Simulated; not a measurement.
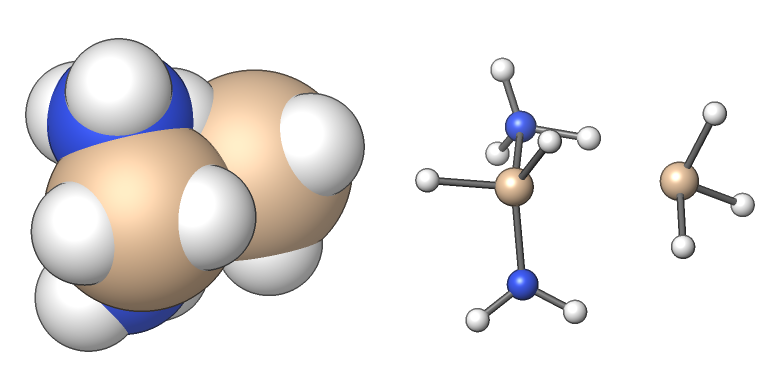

(Drawn from a calculation with the program.)

The same structure drawn twice, from different directions. Colours: silicon light orange, nitrogen blue, hydrogen white.

Geometry: start.

### Give the formula.

H₁₀N₂Si₂, 14 atoms: 10 hydrogen, 2 nitrogen and 2 silicon. Judged by distances it falls into 2 fragments: H7N2Si, SiH3.

### Count the bonded pairs by element.

5 N–H, 5 Si–H, 2 N–Si. Sticks follow a distance rule.

Cost: the PBE0-D4/def2-SVP run behind this (14 atoms in its input) took 53 s of wall time on 8 threads of Arm Neoverse V1. The host was shared, and the program was a development build.
